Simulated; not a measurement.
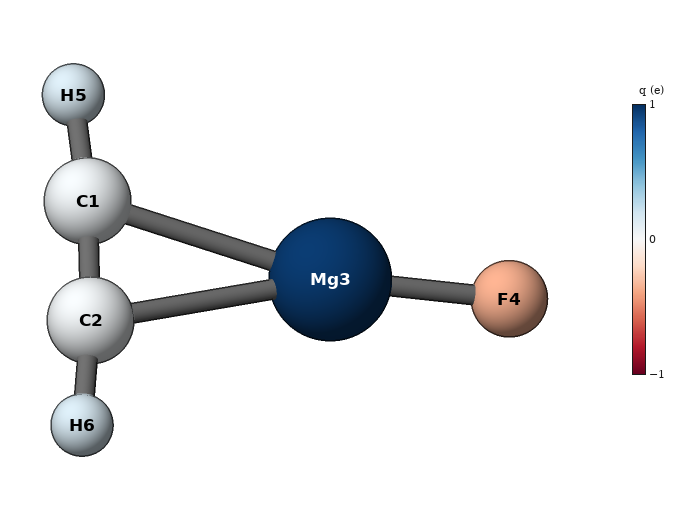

Atoms are coloured by their Mulliken charges. Charge +1, singlet. The computed structure is the end point of a PBE-D4/def2-SVP optimisation. No frequency run is at hand to confirm it as a minimum. Level of theory: RKS PBE-D4/def2-SVP.

List the Mulliken charges.

```json
{"atom": "C1", "value (e)": "0.04"}
{"atom": "C2", "value (e)": "0.04"}
{"atom": "Mg3", "value (e)": "0.96"}
{"atom": "F4", "value (e)": "−0.36"}
{"atom": "H5", "value (e)": "0.16"}
{"atom": "H6", "value (e)": "0.16"}
```

Mulliken values depend strongly on the basis set and can even reverse the polarity of a bond.

The run behind this (6 atoms in its input) took 13 s of wall time on 2 threads of Arm Neoverse V2. The host was shared, and the program was a development build.
